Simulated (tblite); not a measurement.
## CH9ClOSi3: geometry relaxation

System: CH9ClOSi3.
Method: GFN2-xTB geometry optimisation, gas phase (tblite 0.8.0).

It belongs to a series of runs on one base structure; here: constitutional isomer.

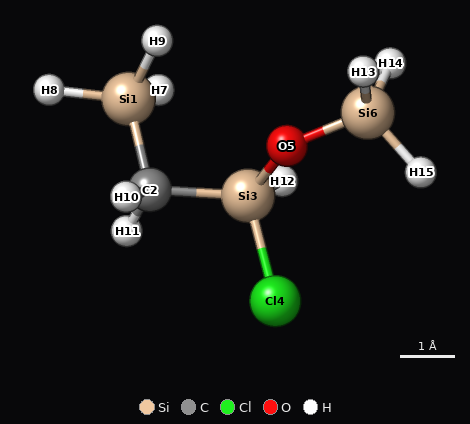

Fig. 1: The structure as given in the input (ball-and-stick view, seen at a tilt; atoms are numbered from 1 in the order of the input). Bond lengths as drawn: Cl–Si 2.07 Å, C–H 1.09 to 1.11 Å, C–Si 1.82 to 1.85 Å, H–Si 1.48 to 1.49 Å and O–Si 1.66 Å.

**The input**
```
{"job": {"kind": "relax", "xc": "GFN2-xTB", "basis": "xTB"}, "charge": 0, "multiplicity": 1}
Si     2.121000    -1.036000     0.096900
C      1.644600     0.752500     0.092500
Si    -0.087400     0.819100    -0.469400
Cl    -0.585500     2.802600    -0.769200
O     -1.203500     0.249000     0.620900
Si    -2.772400    -0.282300     0.635300
H      2.016200    -1.606900    -1.270500
H      3.526700    -1.174400     0.547000
H      1.270000    -1.831200     1.022700
H      1.751000     1.178700     1.106900
H      2.304200     1.312400    -0.566800
H     -0.288700     0.158900    -1.785800
H     -3.146000    -0.638400     2.037100
H     -2.879800    -1.483600    -0.226000
H     -3.674700     0.787400     0.136500
```

The first line tells a small driver script what to run in tblite; the rest is the geometry in Å.

Command:
```bash
OMP_NUM_THREADS=1 python <driver script> task.json out
```

**Log**
```
step      E/eV     max force
  0    -562.63544    2.622
  1    -562.76851    0.883
  2    -562.81132    0.526
  3    -562.83272    0.337
  4    -562.84655    0.359
  5    -562.86444    0.302
  6    -562.87567    0.278
  7    -562.88528    0.223
  8    -562.89318    0.255
  9    -562.90000    0.189
 10    -562.90464    0.178
 11    -562.90875    0.159
 12    -562.91382    0.228
 13    -562.91940    0.269
 14    -562.92388    0.206
 15    -562.92697    0.128
 16    -562.92965    0.158
 17    -562.93263    0.159
 18    -562.93550    0.159
 19    -562.93774    0.126
 20    -562.93974    0.108
 21    -562.94198    0.159
 22    -562.94420    0.158
 23    -562.94616    0.102
 24    -562.94792    0.112
 25    -562.94975    0.104
 26    -562.95170    0.118
 27    -562.95339    0.103
 28    -562.95464    0.092
 29    -562.95595    0.110
 30    -562.95768    0.123
 31    -562.95934    0.089
 32    -562.96040    0.071
 33    -562.96102    0.058
 34    -562.96162    0.068
 35    -562.96259    0.094
 36    -562.96401    0.103
 37    -562.96555    0.107
 38    -562.96662    0.077
 39    -562.96730    0.066
 40    -562.96791    0.059
 41    -562.96857    0.056
 42    -562.96922    0.076
 43    -562.96980    0.085
 44    -562.97029    0.065
 45    -562.97070    0.050
 46    -562.97106    0.054
 47    -562.97145    0.064
 48    -562.97189    0.067
 49    -562.97230    0.053
 50    -562.97264    0.039
 51    -562.97291    0.044
 52    -562.97325    0.057
 53    -562.97374    0.061
 54    -562.97436    0.049
 55    -562.97485    0.050
 56    -562.97510    0.066
 57    -562.97541    0.067
 58    -562.97576    0.059
 59    -562.97666    0.054
 60    -562.97721    0.069
 61    -562.97782    0.054
 62    -562.97823    0.050
 63    -562.97867    0.058
 64    -562.97931    0.090
 65    -562.98024    0.118
 66    -562.98102    0.134
 67    -562.98100    0.105
 68    -562.98218    0.053
 69    -562.98248    0.047
 70    -562.98291    0.048
 71    -562.98335    0.053
 72    -562.98411    0.086
 73    -562.98495    0.109
 74    -562.98567    0.089
 75    -562.98612    0.034
 76    -562.98611    0.063
 77    -562.98649    0.028
 78    -562.98658    0.031
 79    -562.98676    0.032
 80    -562.98697    0.035
 81    -562.98723    0.037
 82    -562.98742    0.028
 83    -562.98753    0.022
 84    -562.98761    0.021
 85    -562.98772    0.024
 86    -562.98786    0.027
 87    -562.98801    0.032
 88    -562.98815    0.030
 89    -562.98830    0.028
 90    -562.98846    0.029
 91    -562.98862    0.029
 92    -562.98878    0.035
 93    -562.98901    0.037
 94    -562.98942    0.047
 95    -562.99014    0.064
 96    -562.99104    0.061
 97    -562.99170    0.047
 98    -562.99202    0.050
 99    -562.99224    0.045
100    -562.99253    0.046
101    -562.99329    0.060
102    -562.99400    0.066
103    -562.99450    0.050
104    -562.99479    0.031
105    -562.99495    0.022
106    -562.99507    0.024
107    -562.99522    0.038
108    -562.99540    0.028
109    -562.99556    0.022
110    -562.99565    0.021
111    -562.99571    0.018
112    -562.99575    0.013
113    -562.99578    0.013
114    -562.99581    0.015
115    -562.99583    0.014
116    -562.99586    0.014
117    -562.99588    0.010
```

**Trajectory as extended XYZ (Å, eV, eV/Å), 7 of the 118 frames kept, from step=0 to step=117**
```
15
Properties=species:S:1:pos:R:3:forces:R:3 step=0 energy=-562.63544
Si    2.1210   -1.0360    0.0969    0.6470  -1.6140   0.2180
C     1.6446    0.7525    0.0925    0.8940   0.5850   1.0350
Si   -0.0874    0.8191   -0.4694   -2.4700   0.7030  -0.5310
Cl   -0.5855    2.8026   -0.7692    0.0660  -0.5240   0.0760
O    -1.2035    0.2490    0.6209    0.1960   0.0040  -0.7500
Si   -2.7724   -0.2823    0.6353   -0.1700   0.0030   0.1680
H     2.0162   -1.6069   -1.2705    0.0070   0.1520   0.3160
H     3.5267   -1.1744    0.5470   -0.2460   0.0480  -0.0890
H     1.2700   -1.8312    1.0227    0.2080   0.2520  -0.2820
H     1.7510    1.1787    1.1069    0.0430  -0.1270  -0.4330
H     2.3042    1.3124   -0.5668   -0.1120   0.0910   0.0280
H    -0.2887    0.1589   -1.7858   -0.0170   0.1490   0.4510
H    -3.1460   -0.6384    2.0371    0.4360   0.2260  -0.4730
H    -2.8798   -1.4836   -0.2260    0.1500   0.3080   0.1570
H    -3.6747    0.7874    0.1365    0.3690  -0.2560   0.1090
15
Properties=species:S:1:pos:R:3:forces:R:3 step=20 energy=-562.93974
Si    2.1508   -1.1260    0.1440   -0.0080   0.0990   0.0040
C     1.5715    0.6869    0.1167    0.0110   0.0900   0.0250
Si   -0.1750    0.9166   -0.5582    0.0080  -0.0410  -0.0010
Cl   -0.6925    2.8489   -0.7480    0.0280   0.0770   0.0000
O    -1.2151    0.2570    0.4929   -0.0360  -0.0320  -0.0970
Si   -2.7516   -0.2719    0.6201   -0.0310  -0.0270   0.0140
H     2.0783   -1.6562   -1.2191   -0.0210  -0.0400  -0.0080
H     3.5460   -1.1687    0.5862    0.0490   0.0190   0.0310
H     1.3369   -1.9232    1.0588   -0.0340  -0.0070  -0.0080
H     1.6487    1.1200    1.1150   -0.0360  -0.0870   0.0360
H     2.2519    1.2743   -0.5003    0.0160  -0.0560  -0.0460
H    -0.3717    0.2854   -1.8572    0.0080   0.0080  -0.0500
H    -2.8437   -0.5402    2.0503   -0.0270   0.0050  -0.0300
H    -2.8733   -1.4607   -0.2279    0.0220   0.0240   0.0590
H    -3.6655    0.7658    0.1350    0.0520  -0.0320   0.0720
15
Properties=species:S:1:pos:R:3:forces:R:3 step=39 energy=-562.96730
Si    2.1322   -1.1344    0.1616    0.0020   0.0320   0.0220
C     1.5298    0.6684    0.1048    0.0160   0.0160   0.0000
Si   -0.1605    0.9563   -0.6798   -0.0170  -0.0480  -0.0240
Cl   -0.5918    2.9219   -0.7072   -0.0380   0.0510   0.0160
O    -1.2548    0.2051    0.2389   -0.0030   0.0130   0.0050
Si   -2.7436   -0.3044    0.6442   -0.0130  -0.0140   0.0120
H     2.1196   -1.7346   -1.1749   -0.0310   0.0270  -0.0030
H     3.5151   -1.1146    0.6503    0.0140  -0.0200   0.0200
H     1.3059   -1.9220    1.0761   -0.0150  -0.0020  -0.0160
H     1.5120    1.0561    1.1260    0.0500  -0.0040  -0.0330
H     2.2572    1.2707   -0.4401    0.0350  -0.0190   0.0390
H    -0.3049    0.4660   -2.0437    0.0140  -0.0240  -0.0270
H    -2.6686   -0.5166    2.0864    0.0190   0.0220  -0.0060
H    -2.9497   -1.5424   -0.1025   -0.0260  -0.0110  -0.0140
H    -3.7023    0.7325    0.2681   -0.0060  -0.0190   0.0100
15
Properties=species:S:1:pos:R:3:forces:R:3 step=58 energy=-562.97576
Si    2.0909   -1.1345    0.1920   -0.0150   0.0100   0.0050
C     1.5157    0.6764    0.1110    0.0030   0.0130   0.0030
Si   -0.1410    0.9790   -0.7519    0.0140  -0.0130  -0.0250
Cl   -0.6141    2.9372   -0.6588   -0.0170   0.0040   0.0160
O    -1.3090    0.1392   -0.0206    0.0000   0.0260   0.0100
Si   -2.7125   -0.3304    0.6502    0.0180  -0.0130   0.0160
H     2.1031   -1.7076   -1.1554   -0.0010  -0.0040  -0.0050
H     3.4541   -1.1604    0.7373   -0.0170   0.0070  -0.0050
H     1.2174   -1.9167    1.0656   -0.0280  -0.0020  -0.0030
H     1.4790    1.0741    1.1276   -0.0120  -0.0080  -0.0220
H     2.2789    1.2582   -0.4082   -0.0200  -0.0020   0.0070
H    -0.1840    0.5776   -2.1527    0.0200  -0.0070   0.0040
H    -2.4272   -0.4591    2.0767    0.0010  -0.0100   0.0160
H    -3.0151   -1.6029    0.0006    0.0000   0.0010   0.0040
H    -3.7407    0.6780    0.3948    0.0540  -0.0010  -0.0230
15
Properties=species:S:1:pos:R:3:forces:R:3 step=78 energy=-562.98658
Si    1.9758   -1.1380    0.2163   -0.0060   0.0010   0.0040
C     1.4665    0.6908    0.1149   -0.0050   0.0040  -0.0040
Si   -0.1359    1.0093   -0.8364   -0.0070  -0.0020  -0.0080
Cl   -0.7237    2.9237   -0.6022    0.0150   0.0070  -0.0030
O    -1.3160    0.0536   -0.2837    0.0070  -0.0010   0.0070
Si   -2.5731   -0.3598    0.6620    0.0260   0.0030  -0.0160
H     2.0673   -1.7058   -1.1307    0.0100   0.0080   0.0040
H     3.2923   -1.1988    0.8626   -0.0060  -0.0170  -0.0020
H     1.0116   -1.8975    1.0115   -0.0110   0.0000   0.0050
H     1.3782    1.0848    1.1290   -0.0030  -0.0010  -0.0030
H     2.2715    1.2552   -0.3559   -0.0110   0.0080  -0.0020
H    -0.0652    0.7116   -2.2600   -0.0090  -0.0070   0.0010
H    -2.0804   -0.4158    2.0374   -0.0060   0.0070   0.0100
H    -2.9697   -1.6676    0.1507    0.0100   0.0090  -0.0150
H    -3.6037    0.6624    0.4925   -0.0030  -0.0200   0.0190
15
Properties=species:S:1:pos:R:3:forces:R:3 step=98 energy=-562.99202
Si    1.8891   -1.1374    0.2411   -0.0130  -0.0060  -0.0190
C     1.4452    0.7066    0.1049    0.0010   0.0070  -0.0070
Si   -0.1267    1.0513   -0.8903   -0.0050   0.0150   0.0230
Cl   -0.6835    2.9775   -0.6784    0.0160   0.0120   0.0000
O    -1.3314    0.1281   -0.3378   -0.0280  -0.0070  -0.0040
Si   -2.4834   -0.3909    0.6847    0.0230  -0.0180   0.0010
H     2.0695   -1.6813   -1.1066    0.0000  -0.0200  -0.0060
H     3.1480   -1.2866    0.9827   -0.0320   0.0380   0.0020
H     0.8262   -1.8591    0.9420    0.0120  -0.0050  -0.0010
H     1.3327    1.1165    1.1102    0.0090  -0.0010   0.0020
H     2.2762    1.2462   -0.3485    0.0120  -0.0020   0.0050
H    -0.0518    0.7460   -2.3123    0.0000  -0.0230   0.0260
H    -1.9036   -0.4608    2.0255    0.0090   0.0250   0.0080
H    -2.8235   -1.7118    0.1684   -0.0130  -0.0070  -0.0270
H    -3.5873    0.5638    0.6226    0.0080  -0.0080  -0.0010
15
Properties=species:S:1:pos:R:3:forces:R:3 step=117 energy=-562.99588
Si    1.8273   -1.1399    0.2448    0.0010   0.0020   0.0010
C     1.4296    0.7127    0.0953    0.0010   0.0010   0.0020
Si   -0.1288    1.0911   -0.9065    0.0000   0.0040  -0.0010
Cl   -0.6057    3.0422   -0.7477   -0.0010  -0.0010   0.0050
O    -1.3743    0.2311   -0.3446   -0.0060   0.0040  -0.0020
Si   -2.4327   -0.4184    0.7020    0.0080  -0.0010   0.0000
H     2.0782   -1.6960   -1.0867    0.0010  -0.0010  -0.0060
H     3.0357   -1.2848    1.0643    0.0010  -0.0040   0.0020
H     0.7207   -1.8546    0.8826    0.0030   0.0020   0.0020
H     1.3250    1.1282    1.0993    0.0010   0.0020  -0.0040
H     2.2782    1.2274   -0.3556   -0.0060  -0.0060   0.0060
H    -0.0546    0.7348   -2.3159   -0.0030  -0.0050  -0.0020
H    -1.7913   -0.4892    2.0150   -0.0030   0.0010  -0.0030
H    -2.7131   -1.7374    0.1431    0.0030  -0.0010   0.0020
H    -3.5986    0.4606    0.7190   -0.0010   0.0030  -0.0020
```

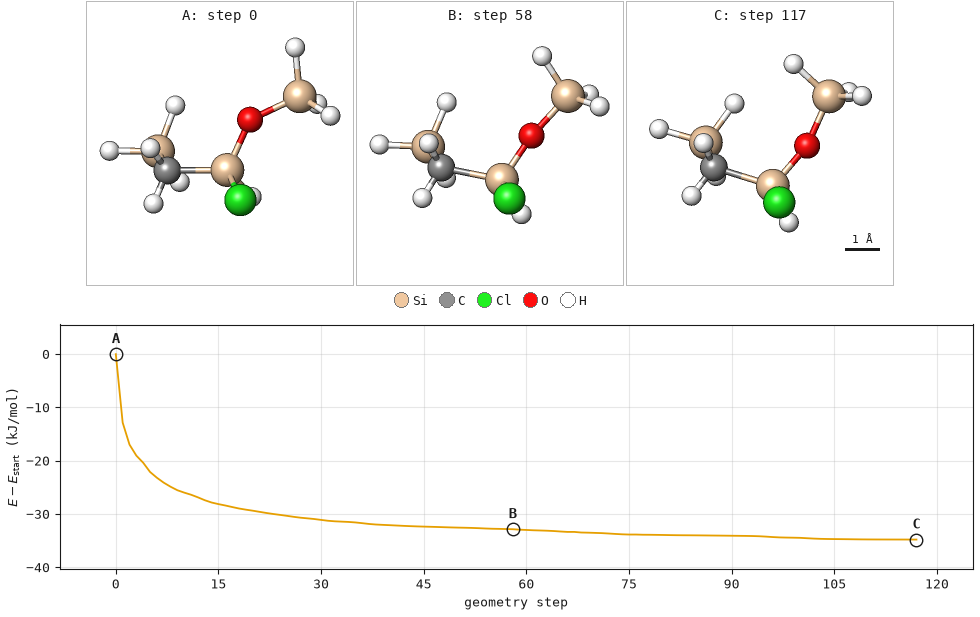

Fig. 2: Frames of the relaxation (ball-and-stick view, seen at a tilt) above the curves, on which the letters mark them (steps are counted from 0).

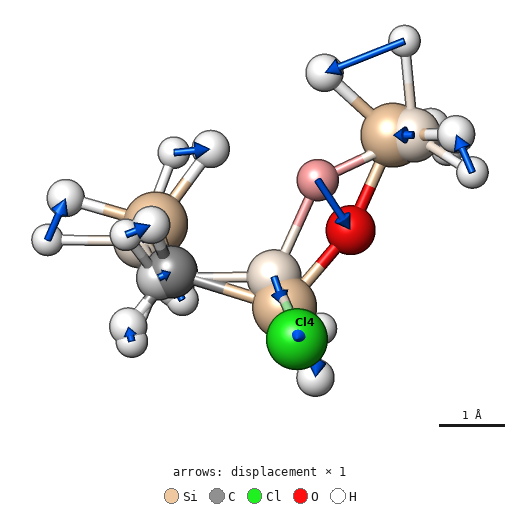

Fig. 3: Start (faint) and end (solid) with the displacements as blue arrows, at true length (ball-and-stick view, seen at a tilt). The two geometries are laid on each other by the best rigid fit. The energy falls by 34.8 kJ/mol in 117 geometry steps. Largest force component: 2.5 eV/Å at the start, 0.008 eV/Å at the end. H13 moves most after the best rigid fit: 1.36 Å. By element the largest moves are H 1.36 Å, O 0.98 Å, Si 0.51 Å, Cl 0.25 Å, C 0.22 Å. Among the contacts that change: C2–Si3 1.822 → 1.891 Å, Si3–Cl4 2.067 → 2.015 Å, Si1–C2 1.851 → 1.901 Å, Si3–O5 1.661 → 1.614 Å. Among the angles that change: Si3–O5–Si6 138.8° → 160.1°, Si1–C2–Si3 106.3° → 114.2°, O5–Si3–H12 109.7° → 104.2°. (Atoms are counted from 1 in the order of the input.)

**Key numbers**

```json
{"quantity": "outcome", "value": "converged"}
{"quantity": "total energy", "value": "−562.9959 eV"}
{"quantity": "hardware", "value": "1 CPU thread, shared host"}
{"quantity": "wall time", "value": "1.7 s"}
{"quantity": "peak memory", "value": "0.18 GiB"}
```

Hardware used: one thread of Arm Neoverse N1. The machine was shared with other jobs.
